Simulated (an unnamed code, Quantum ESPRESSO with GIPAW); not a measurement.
# The ²⁹Si spectrum of Na₂CaSi₆P₆O₂₉ glass and what it is made of

The model of phosphosilicate glass has 44 atoms (Na₂CaSi₆P₆O₂₉). It was melted and quenched by classical molecular dynamics and then relaxed with PBE. GIPAW shieldings (PBE, Quantum ESPRESSO) of its 6 Si atoms became shifts by a line fitted to 11 measured values of crystals (zero: tetramethylsilane), with a scatter of 1.4 ppm. The spectrum is drawn for fast spinning at 18.8 T, each atom's line broadened by 4 ppm. The legend counts the atoms of each kind, Qⁿ having n bridging oxygens.

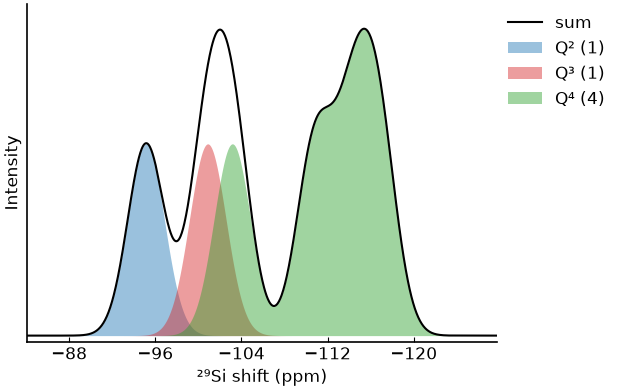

On average the isotropic shift is −95.1 ppm for Q² (one atom), −100.9 ppm for Q³ (one atom) and −111.3 ppm for Q⁴. No two atoms of a glass have quite the same surroundings, which spreads their shifts into a band. Its humps here come from there being just 6 atoms. Real glasses cool far more slowly; the model shows how kinds of atom differ, and its counts of them shouldn't be taken over.

Values given without a source come from calculations.

Wall times in the study that this comes from, which may hold more runs than are used here (PBE, Na2CaSi6P6O29, 44 atoms), on shared hosts:

| program | run | k-mesh | cutoff | hardware | wall time |
| --- | --- | --- | --- | --- | --- |
| unnamed code | cell relaxation | 2×2×2 | 420 eV | 8 threads of Arm Neoverse N1 | 9.3 min |
| unnamed code | SCF and fields at the nuclei | 2×2×2 | 420 eV | 8 threads of Arm Neoverse V2 | 16 s |

Each time is that of one step. Some steps read the files of earlier runs, which need not all be listed here.

[This study's Quantum ESPRESSO runs used a patched development version (8.0dev).]
